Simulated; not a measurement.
## Mo2CO2 monolayer: a soft mode frozen in

Wanted: the energy along a soft mode of Mo2CO2 monolayer and the structure at the end.

Program: an electronic-structure code. Level of theory: DFT LDA, scalar-relativistic, plane waves, PAW. Results are calculated unless marked as measured.

**1. Starting point**

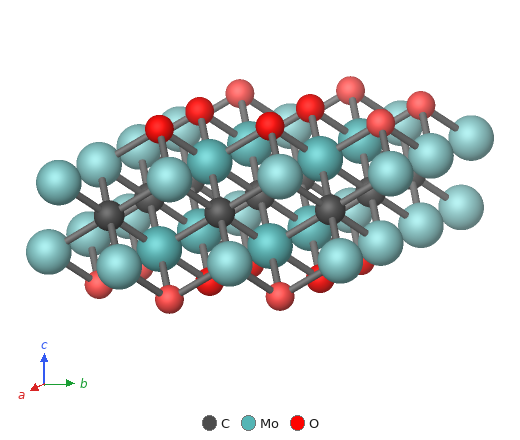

The cell as given, slightly off an axis (carbon dark grey, molybdenum teal, oxygen red). 2×2×1 cells are drawn. Some periodic images of atoms are drawn too.

The cell holds 5 atoms: 1 C, 2 Mo and 2 O. Cell: a = 3.047 Å, b = 3.047 Å, c = 32.600 Å, α = 90.0°, β = 90.0°, γ = 120.0°. Vacuum lies along c.

Structure file:

```cif
data_structure
_symmetry_space_group_name_H-M 'P 1'
_symmetry_Int_Tables_number 1
_cell_length_a 3.0474
_cell_length_b 3.0474
_cell_length_c 32.6000
_cell_angle_alpha 90.000
_cell_angle_beta 90.000
_cell_angle_gamma 120.000
_cell_volume 262.18
loop_
_atom_site_label
_atom_site_type_symbol
_atom_site_fract_x
_atom_site_fract_y
_atom_site_fract_z
_atom_site_occupancy
C1 C 0.00000 0.00000 0.30675 1
Mo2 Mo 0.33333 0.66667 0.34075 1
Mo3 Mo 0.66667 0.33333 0.27275 1
O4 O 0.66667 0.33333 0.37421 1
O5 O 0.33333 0.66667 0.23928 1
```

**2. Response at finite wavevector**

The cell comes from relaxations at this level that are not shown. Stability and thermal properties need the whole zone. Linear response on a 4×4×1 q mesh gives force constants as far as a supercell of that size would.

input.yaml

```yaml
crystal:
  lattice:
    - [3.0473603928, 0.0, 0.0]
    - [-1.5236801964, 2.6390915146, 0.0]
    - [0.0, 0.0, 32.6]
  atoms:
    - { symbol: C, position: [0.0, 0.0, 0.3067484663] }
    - { symbol: Mo, position: [0.3333333333, 0.6666666667, 0.3407459856] }
    - { symbol: Mo, position: [0.6666666667, 0.3333333333, 0.2727509469] }
    - { symbol: O, position: [0.6666666667, 0.3333333333, 0.3742147815] }
    - { symbol: O, position: [0.3333333333, 0.6666666667, 0.239282151] }
  periodic: [true, true, false]
kpoints:
  mp_grid: { grid: [20, 20, 1] }
hamiltonian:
  xc: lda
scf:
  occupations: { method: methfessel_paxton, width: 0.15 }
output:
  eigenvalues: true
phonons:
  method: dfpt
  qmesh: [4, 4, 1]
  temperatures: { t_max: 1000, t_step: 50 }
  qpath:
    path:
      - [0.0, 0.0, 0.0]
      - [0.5, 0.0, 0.0]
      - [0.33333333, 0.33333333, 0.0]
      - [0.0, 0.0, 0.0]
    npoints: 10
```

Launch:

```
$ dft run input.yaml --threads 8 --pin off --max-ram 14336MiB --backend cpu --events-out ev --progress --plain --runs-dir out
```

Numbers of over 12 decimals in the logs are rounded to 6 here.

The program printed:

```text
Warning: crystal.symmetry: narrowed to the stabiliser of the run's FFT grids — unitary ops 12 → 6. A phonons.method: dfpt run fills in the rows of the dynamical matrix that it does not solve by its symmetry operations, which is exact only for operations that map its FFT grids onto themselves: filled in by any other, the frequencies could depend on the order in which like atoms are typed, or, by more than the grids' own error, on where the crystal sits among the grids' points. Excluded: 6 operations. The run can therefore solve more perturbations, solve them on more k-points, or both, and cost more. [rest of the remark cut]
Engine: dft, aarch64-unknown-linux-gnu
Pseudopotentials: kind: paw
Pseudopotential: C, paw, valence charge 4, recommended cutoff 420 eV (normal), C.paw
Pseudopotential: Mo, paw, valence charge 14, recommended cutoff 420 eV (normal), Mo.paw
Pseudopotential: O, paw, valence charge 6, recommended cutoff 420 eV (normal), O.paw
Functional definition: SPW92
  exchange = slater_x
  correlation = pw_c
Crystal: 5 atoms, lattice volume = 262.178 Å³
Basis set: ecut = 420 eV, 5089 PW (Γ), exchange–correlation on 48×48×450 points (8 copies of the dense FFT grid, shifted against one another)
Bands: 27, of which v1, the nominal top of the filled ones, is band 22 counted from 1 (21 counted from 0)
Symmetry: 12 space group operations
k-points: 44 of 400 (irreducible under 6 space group operations, time reversal used)
Non-local potential: C, projectors of the file, l = 0: 2, l = 1: 2, l = 2: 1
Non-local potential: Mo, projectors of the file, l = 0: 3, l = 1: 2, l = 2: 2, l = 3: 1
Non-local potential: O, projectors of the file, l = 0: 2, l = 1: 2, l = 2: 1
PAW form: soft (Blöchl's): semilocal exchange-correlation on the pseudo side does not see the compensation charge
PAW frozen core: C, regenerated for the run's functional, and the local potential with it (the file was generated under x = pbe(κ = 0.804, μ = 0.219515), c = pbe(β = 0.066725))
PAW frozen core: Mo, regenerated for the run's functional, and the local potential with it (the file was generated under x = pbe(κ = 0.804, μ = 0.219515), c = pbe(β = 0.066725))
PAW frozen core: O, regenerated for the run's functional, and the local potential with it (the file was generated under x = pbe(κ = 0.804, μ = 0.219515), c = pbe(β = 0.066725))
PAW one-centre angular grid: C, 110 points (default); XC on 64 Gauss nodes
PAW one-centre angular grid: Mo, 590 points (default); XC on 64 Gauss nodes
PAW one-centre angular grid: O, 110 points (default); XC on 64 Gauss nodes
Initial density: superposition of atomic densities (neutral atoms: chi_scale 0, normalization atom), corrected by the library's trained network
Initial wavefunctions: pseudopotential atomic-orbital guess
Functional: x = slater, c = lda
SCF iter   1: F=—  HF=-11038.927509 eV  |F-HF|=—  |Δ(HF+E_count)|=         —  Δρ=5.48e-3  dr2=4.83e-2  ethr=1.77e-3  ⟨swp⟩=13.3  Hψ=9619  notcnv=0
preconditioner: auto → LDOS  [metal: Δε(μ)=0.053 eV  Ē_g=8.734 eV  σ=0.150 eV  W_gap=0.28  n_scr=20 (ndim 8)  ℏωp=12.1 eV  f_vac=0.782  D(μ)=2.13/eV (n_scr^D=12)  β→1.0]
SCF iter   2: F=—  HF=-11038.920473 eV  |F-HF|=—  |Δ(HF+E_count)|=   7.04e-3  S|Δr|=    0.00e0  Δρ=2.46e-3  dr2=1.10e-2  ethr=1.10e-4  ⟨swp⟩=3.2  Hψ=3489  notcnv=0
SCF iter   3: F=—  HF=-11038.916854 eV  |F-HF|=—  |Δ(HF+E_count)|=   3.62e-3  S|Δr|=    0.00e0  Δρ=4.05e-4  dr2=5.07e-4  ethr=2.50e-5  ⟨swp⟩=3.2  Hψ=2742  notcnv=0
SCF iter   4: F=—  HF=-11038.916844 eV  |F-HF|=—  |Δ(HF+E_count)|=   1.04e-5  S|Δr|=    0.00e0  Δρ=8.73e-5  dr2=1.47e-5  ethr=1.15e-6  ⟨swp⟩=3.6  Hψ=2831  notcnv=0
SCF iter   5: F=—  HF=-11038.916842 eV  |F-HF|=—  |Δ(HF+E_count)|=   1.86e-6  S|Δr|=    0.00e0  Δρ=1.47e-5  dr2=3.47e-7  ethr=3.34e-8  ⟨swp⟩=3.4  Hψ=2845  notcnv=0
SCF iter   6: F=—  HF=-11038.916841 eV  |F-HF|=—  |Δ(HF+E_count)|=   1.23e-6  S|Δr|=    0.00e0  Δρ=3.06e-6  dr2=1.38e-8  ethr=7.89e-10  ⟨swp⟩=4.0  Hψ=3258  notcnv=0
SCF iter   7: F=—  HF=-11038.916841 eV  |F-HF|=—  |Δ(HF+E_count)|=   1.22e-7  S|Δr|=    0.00e0  Δρ=6.74e-7  dr2=7.73e-10  ethr=3.14e-11  ⟨swp⟩=3.7  Hψ=3061  notcnv=0
SCF iter   8: F=—  HF=-11038.916841 eV  |F-HF|=—  |Δ(HF+E_count)|=   2.65e-8  S|Δr|=    0.00e0  Δρ=1.74e-7  dr2=4.85e-11  ethr=1.76e-12  ⟨swp⟩=3.8  Hψ=3085  notcnv=0
SCF iter   9: F=-11038.916841 eV  HF=-11038.916841 eV  |F-HF|=8.73e-11  |Δ(HF+E_count)|=   1.03e-9  S|Δr|=    0.00e0  Δρ=4.40e-8  dr2=2.82e-12  ethr=1.00e-12  ⟨swp⟩=16.2  Hψ=10822  notcnv=0
SCF 1 converged in 9 iterations: F = -11038.916841 eV  dr2 = 2.82e-12
  greatest PAW one-centre occupation: 0.999 electrons in one spin orbital (limit 2), on the Mo atom at site 2 (counted from 0), in its partial waves of l = 0
phonons: the bands overlap, so this run is a metal and interpolates without the dipole-dipole term. If the crystal is really an insulator or semiconductor, its LO-TO splitting is missing
NSCF: frozen V_eff on 44 k-points
NSCF: frozen V_eff on 111 k-points
DFPT response loops at q = (0, 0, 0) (fractional): preconditioner auto → none (partly filled bands, converged f_vac=0.779); β = 0.50; Broyden in place of MSR1
NSCF: frozen V_eff on 420 k-points
DFPT response loops at q = (0, 0.25, 0) (fractional): mixed as the last ones told, above
NSCF: frozen V_eff on 222 k-points
DFPT response loops at q = (0, -0.5, 0) (fractional): mixed as the last ones told, above
NSCF: frozen V_eff on 800 k-points
DFPT response loops at q = (0.25, 0.25, 0) (fractional): mixed as the last ones told, above
SCF converged after 9 iterations
Stability not checked: this state was not tested for a lower state beside it, because cold or Methfessel-Paxton smearing, or corrected tetrahedra, fill the levels in a way that the test cannot read (fill_not_monotonic; see scf.lower_state_search)
Free energy (F): -11038.916841 eV
Harris-Foulkes:  -11038.916841 eV  (|F-HF|=8.73e-11)
Internal energy: -11038.915890 eV  (E = F + TS)
E sigma→0 (E₀):  -11038.916603 eV
Entropy (-TS):   -0.000951 eV (-0.190 meV/atom)
Fermi energy:    -6.491605 eV
--- Per-component energies (eV) ---
  E_band       = -1174.076027
  E_kinetic    = 1324.556274
  E_local      = -141763.650741  (includes V_loc(G=0)·N_el)
  E_nonlocal   = 420.577804
  E_hartree    = 69961.281538
  E_xc         = -559.032853
  E_vxc        = -705.035653  (∫ρ·V_xc dr)
  E_paw        = -6562.746504  (= ΣΔE_a)
  E_vpaw       = -373.091745  (= ΣTr[D̂ρ^β])
  E_aug_tail   = 0.005035  (compensation charges beyond the density's cutoff)
  E_ewald      = 66138.891249
  E_core_change = 1.202308  (= ΣΔE_core)
  E_smearing   = -0.000951  (= −TS)
  E_closure    = -0.000000  (closes the sum)
  Σ components = -11038.916841   (vs F -11038.916841, Δ=0.00e0)
--- Band table (eV; the first three rows and the last of 44) ---
  k-point 0: bands = [... 18 lower, -8.9131, -8.9131, -8.8553, -8.8553, -7.0742, -6.2035, -6.2035, -4.5113, ... 1 higher]
  k-point 1: bands = [... 18 lower, -9.3618, -8.9844, -8.4935, -8.4043, -7.0874, -6.1714, -6.1276, -4.4790, ... 1 higher]
  k-point 2: bands = [... 18 lower, -9.7906, -8.8961, -8.3485, -7.9761, -6.9997, -6.0554, -5.9724, -4.4924, ... 1 higher]
  k-point 43: bands = [... 18 lower, -10.8300, -10.5084, -7.2591, -6.8952, -6.8858, -4.9392, -4.8461, -4.2754, ... 1 higher]
--- Phonons (Γ-DFPT): 10 representative perturbations + reference (Σ response iterations 49) ---
  ASR residual: 6.514e-5 → 0.000e0 eV/Å²; symmetrization residual: 1.073e-5 eV/Å²
  The last average, over the group as it would stand without the narrowing to the FFT grids, took up to 2.452e-6 eV/Å² of the zone centre's force constants
  ASR residual per site (eV/Å²): 3.53e-5 4.23e-5 4.21e-5 6.33e-5 6.51e-5
  Γ frequencies (cm⁻¹): 0.00 0.00 0.00 153.14 153.14 274.46 335.32 335.32 359.94 359.94 541.54 553.21 655.31 772.47 772.47
--- Phonons (arbitrary-q DFPT): 4 irreducible q on the 4×4×1 mesh ---
  q = [0.0000, 0.0000, 0.0000] (star 1, of the zone-centre solve; hermiticity 7.44e-7, symmetrization 2.13e-13, taken by the last average 8.50e-8): -0.00 0.00 0.00 153.14 153.14 274.46 335.32 335.32 359.94 359.94 541.54 553.21 655.31 772.47 772.47
  q = [0.0000, 0.2500, 0.0000] (star 6, 15 solved perturbations on 210 of 400 k-point pairs; hermiticity 5.83e-7, symmetrization 2.11e-11, taken by the last average 3.08e-7): -58.04 -12.56 87.68 136.11 146.33 237.70 343.10 346.30 373.48 403.68 513.49 524.57 661.26 771.22 773.30
  q = [0.0000, -0.5000, 0.0000] (star 3, 15 solved perturbations on 111 of 400 k-point pairs; hermiticity 6.36e-7, symmetrization 4.03e-11, taken by the last average 1.69e-7): -122.02 -106.37 94.62 140.03 150.70 255.64 348.46 359.27 395.22 411.79 500.47 506.24 661.55 761.47 769.39
  q = [0.2500, 0.2500, 0.0000] (star 6, 10 solved perturbations in 3050 linear systems a pass and spin channel, the states on 400 of 400 k-point pairs; hermiticity 5.01e-7, symmetrization 3.93e-11, taken by the last average 2.45e-7): -157.44 -91.72 87.46 141.38 174.28 264.48 335.25 380.36 395.18 397.55 495.22 499.13 647.65 765.74 780.03
  sum rule: each row above includes the acoustic sum rule's correction from the zone centre's row sums; it moved no ω² by more than (1.05 cm⁻¹)²
  mesh force constants: q→R imaginary residual 5.34e-18; ASR residual 6.514e-5 → 0.000e0 eV/Å²; symmetrization residual 2.132e-14 eV/Å²
  interpolated dispersion: 31 rows × 15 modes
  density of states and harmonic sums: on the 24×24×1 q-mesh, interpolated from the force constants of a 4×4×1 supercell (no non-analytic term)
  largest difference from the sums on the solved wave vectors: F 1.05e-1 eV, S 1.40e-4 and C_V 3.55e-5 eV/K
  zero-point energy: 0.331886 eV/cell   skipped modes (ω ≤ 0): 101, of them read as no rigid motion or as one in doubt: 98 (1.646e0 modes/cell left out, lowest -157.44 cm⁻¹)   left out of the sums: 1.10e-1 of the cell's modes: C_V's classical limit lies that fraction below 3 k_B per atom; for a crystal, a wire or a layer, F and S can be off by more, and a phonons.interpolated_qmesh denser along its periods is the remedy for the sampling
```

Run time: 19 min. Hardware: 8 threads of Arm Neoverse V2, shared host; peak memory 5.4 GiB.

This run has no spin polarisation, although Mo can carry a moment.

Numbers from this step:

```yaml
gap_on_the_k_mesh: 0 eV
sum_rule_residual_before_enforcement: 6.51e-5 eV/Å²
lowest_frequency_on_the_path: -158.3 cm⁻¹
point_group: -3m
highest_frequency_on_the_path_or_at_a_solved_wavevector: 780.1 cm⁻¹
area_per_atom: 1.608 Å²
highest_optical_mode_at_the_zone_centre_no_lo_to_term: 772.5 cm⁻¹
lowest_optical_zone_centre_mode: 153.1 cm⁻¹
lowest_mode_on_the_q_mesh_acoustic_modes_at_gamma_apart: -157.4 cm⁻¹
```

Frequencies (cm⁻¹) solved at each irreducible wavevector; negative means imaginary. Frequencies by wavevector, by row:

```
q in reciprocal lattice units  star  mode 1  mode 2  mode 3  mode 4  mode 13  mode 14  mode 15
                        0 0 0     1       0       0       0   153.1    655.3    772.5    772.5
                     0 0.25 0     6     -58   -12.6    87.7   136.1    661.3    771.2    773.3
                     0 -0.5 0     3    -122  -106.4    94.6     140    661.5    761.5    769.4
                  0.25 0.25 0     6  -157.4   -91.7    87.5   141.4    647.6    765.7      780
```

Interpolated from a 4×4×1 q mesh. Phonon branches along the path, in cm⁻¹:

```csv
point,branch 1,branch 2,branch 3,branch 4,branch 12,branch 13,branch 14,branch 15
Γ,0,0,0,153,553,655,772,772
M,-122,-106,95,140,506,662,762,769
K,-118,-86,-86,174,490,636,774,774
Γ,0,0,0,153,553,655,772,772
```

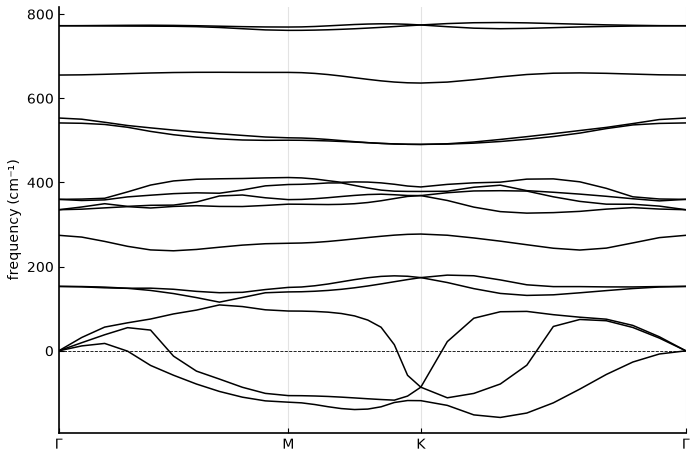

Phonon branches along the path.

Symmetry leaves 4 wavevectors to solve. The lowest mode among them, the acoustic zeros apart, lies at q = (0.25, 0.25, 0) and is imaginary, 157.4i cm⁻¹, so the energy falls along it.

**3. The mode frozen in, largest atomic shift 0 Å**

The mode followed lies at q = (0, -0.5, 0) with frequency 106.4i cm⁻¹, one of the unstable modes though not the softest. At small amplitude the distorted cell has space group no. 11 by a symmetry search on the positions. The undistorted cell that holds it gives the zero of energy on the same k mesh.

System of this step: Mo2CO2 monolayer. The cell holds 10 atoms: 2 C, 4 Mo and 4 O. Its edges and angles: a = 3.047 Å, b = 5.278 Å, c = 32.600 Å, α = 90.0°, β = 90.0°, γ = 90.0°. It derives from Mo2CO2. Vacuum lies along c.

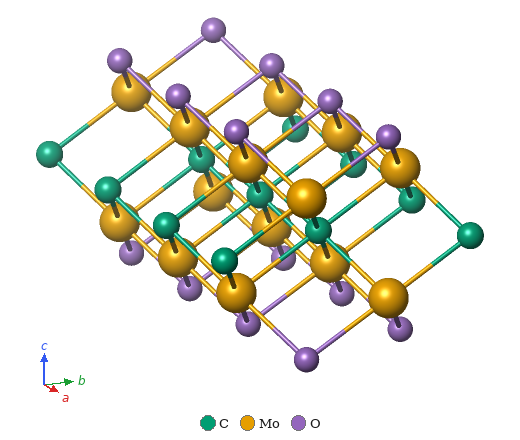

The cell of this step (carbon teal, molybdenum orange, oxygen purple). 3×1×1 cells are drawn. Some periodic images of atoms are drawn too.

input.yaml

```yaml
crystal:
  lattice:
    - [3.0473603928, 0.0, 0.0]
    - [0.0, 5.2781830292, 0.0]
    - [0.0, 0.0, 32.6]
  atoms:
    - { symbol: C, position: [0.0, 0.0, 0.3067484663] }
    - { symbol: C, position: [0.5, 0.5, 0.3067484663] }
    - { symbol: Mo, position: [0.0, 0.3333333333, 0.3407459856] }
    - { symbol: Mo, position: [0.5, 0.8333333333, 0.3407459856] }
    - { symbol: Mo, position: [0.5, 0.1666666667, 0.2727509469] }
    - { symbol: Mo, position: [1.0, 0.6666666667, 0.2727509469] }
    - { symbol: O, position: [0.5, 0.1666666667, 0.3742147815] }
    - { symbol: O, position: [1.0, 0.6666666667, 0.3742147815] }
    - { symbol: O, position: [0.0, 0.3333333333, 0.239282151] }
    - { symbol: O, position: [0.5, 0.8333333333, 0.239282151] }
  periodic: [true, true, false]
kpoints:
  mp_grid: { grid: [12, 8, 1] }
hamiltonian:
  xc: lda
scf:
  occupations: { method: methfessel_paxton, width: 0.15 }
output:
  forces: true
  stress: true
  eigenvalues: true
```

The program printed:

```text
[...]
Crystal: 10 atoms, lattice volume = 524.356 Å³
Basis set: ecut = 420 eV, 10235 PW (Γ)
Bands: 54, of which v1, the nominal top of the filled ones, is band 44 counted from 1 (43 counted from 0)
Symmetry: 8 space group operations
[...]
k-points: 35 of 96
[...]
k-point 0: bands = [... 40 lower, -8.8567, -8.8563, -8.7846, -7.0772, -6.2069, -6.2066, -6.1709, -6.1388, ... 6 higher]
  k-point 1: bands = [... 40 lower, -8.7970, -8.4354, -8.2926, -7.0854, -6.2494, -6.1552, -6.1095, -6.0949, ... 6 higher]
  k-point 2: bands = [... 40 lower, -8.7815, -8.3475, -7.7978, -6.8876, -6.5268, -5.9666, -5.9578, -5.8980, ... 6 higher]
  k-point 34: bands = [... 40 lower, -8.7849, -8.7849, -6.1711, -6.1711, -6.1388, -6.1388, -5.1996, -5.1996, ... 6 higher]
[key lines of the parts left out:]
SCF converged after 7 iterations
Free energy (F): -22077.837133 eV
Fermi energy:    -6.483455 eV
P = ½ c Tr σ = -0.0369 N/m
```

Run time: 9.7 s. Hardware: 8 threads; peak memory 2 GiB; 75 s of CPU time.

This step gave:

| Item | Value |
| --- | --- |
| energy from the undistorted cell | 0 meV/atom |

**4. The mode frozen in, largest atomic shift 0.08 Å**

The atoms are moved along the unstable eigenvector, the largest shift by 0.08 Å, with the cell fixed.

input.yaml

```yaml
crystal:
  lattice:
    - [3.0473603928, 0.0, 0.0]
    - [0.0, 5.2781830292, 0.0]
    - [0.0, 0.0, 32.6]
  atoms:
    - { symbol: C, position: [0.0, 0.0035664919, 0.3091335484] }
    - { symbol: C, position: [0.5, 0.4964335081, 0.3043633841] }
    - { symbol: Mo, position: [0.0, 0.3455765243, 0.3406421393] }
    - { symbol: Mo, position: [0.5, 0.8210901424, 0.3408498319] }
    - { symbol: Mo, position: [0.5, 0.1544234757, 0.2728547932] }
    - { symbol: Mo, position: [1.0, 0.6789098576, 0.2726471006] }
    - { symbol: O, position: [0.5, 0.1682214929, 0.3725077349] }
    - { symbol: O, position: [1.0, 0.6651118404, 0.3759218282] }
    - { symbol: O, position: [0.0, 0.3317785071, 0.2409891976] }
    - { symbol: O, position: [0.5, 0.8348881596, 0.2375751044] }
  periodic: [true, true, false]
kpoints:
  mp_grid: { grid: [12, 8, 1] }
hamiltonian:
  xc: lda
scf:
  occupations: { method: methfessel_paxton, width: 0.15 }
output:
  forces: true
  stress: true
  eigenvalues: true
```

The program printed:

```text
[...]
Crystal: 10 atoms, lattice volume = 524.356 Å³
Basis set: ecut = 420 eV, 10235 PW (Γ)
Bands: 54, of which v1, the nominal top of the filled ones, is band 44 counted from 1 (43 counted from 0)
Symmetry: 4 space group operations
[...]
k-points: 35 of 96
[...]
k-point 0: bands = [... 40 lower, -8.8629, -8.8324, -8.6313, -7.1563, -6.2540, -6.1877, -6.1820, -6.1239, ... 6 higher]
  k-point 1: bands = [... 40 lower, -8.6569, -8.4036, -8.3259, -7.1621, -6.3212, -6.2116, -6.1237, -6.0209, ... 6 higher]
  k-point 2: bands = [... 40 lower, -8.7191, -8.2750, -7.8615, -6.9770, -6.5859, -6.1222, -5.9659, -5.8533, ... 6 higher]
  k-point 34: bands = [... 40 lower, -8.7050, -8.7050, -6.2018, -6.2018, -6.1643, -6.1643, -5.1989, -5.1989, ... 6 higher]
[key lines of the parts left out:]
SCF converged after 7 iterations
Free energy (F): -22077.860754 eV
Fermi energy:    -6.566996 eV
P = ½ c Tr σ = -0.6966 N/m
```

Wall time 9.3 s (8 threads); peak memory 2 GiB; 72 s of CPU time.

This step gave:

* energy from the undistorted cell: -2.318 meV/atom

The energy, extrapolated to zero smearing, is -2.32 meV/atom against the undistorted cell.

**5. Energy along the mode, all amplitudes (two of the runs are shown above)**

An imaginary frequency means negative curvature, so the energy should fall and then rise again as anharmonic terms take over.

Numbers from this step:

```
depth at the lowest point sampled  : 2.318 meV/atom
largest atomic shift at that point : 0.08 Å
```

The energy from the parent by largest atomic shift:

| largest atomic shift (Å) | energy from the parent (meV/atom) |
| --- | --- |
| 0.0000 | 0 |
| 0.0400 | -0.883 |
| 0.0800 | -2.32 |
| 0.1400 | 1.51 |
| 0.2200 | 35.8 |

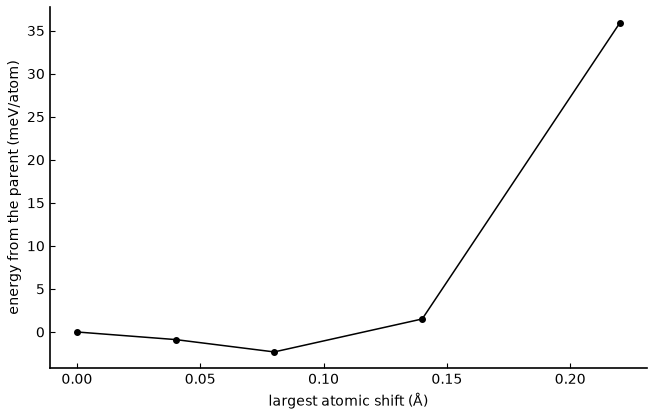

Energy from the parent, plotted against largest atomic shift.

Displacement at unit largest shift by atom:

```csv
atom,x (Å),y (Å),z (Å),size
C1,0.00,0.23,0.97,1.00
C2,0.00,-0.23,-0.97,1.00
Mo3,0.00,0.81,-0.04,0.81
Mo4,0.00,-0.81,0.04,0.81
Mo5,0.00,-0.81,0.04,0.81
Mo6,0.00,0.81,-0.04,0.81
O7,0.00,0.10,-0.70,0.70
O8,0.00,-0.10,0.70,0.70
O9,0.00,-0.10,0.70,0.70
O10,0.00,0.10,-0.70,0.70
```

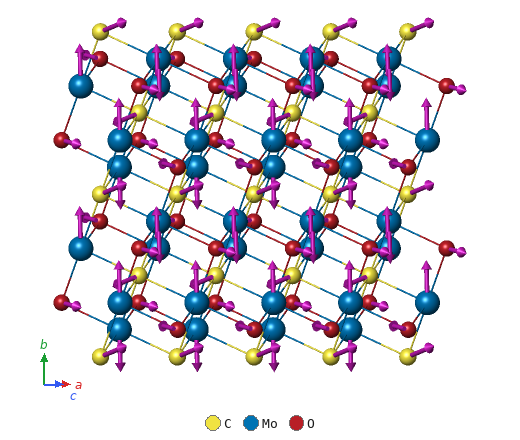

Displacement at unit largest shift as arrows, the longest 1.00 Å. 4×2×1 cells are drawn. Some periodic images of atoms are drawn too.

The lowest of the steps tried is at 0.08 Å, 2.32 meV/atom below the parent; the bottom of the well need not coincide with a step.

(Part 1 of 2 ends here.)

[Logs are printed without paths, hosts, clocks, repeated set-up lines and the standing remarks that a program may print on its own settings, such as how far it seeks lower states.]

[Hosts, paths, dates, database ids (printed as entryN), source tags and the programs' standing remarks are cut or masked in the printed files.]
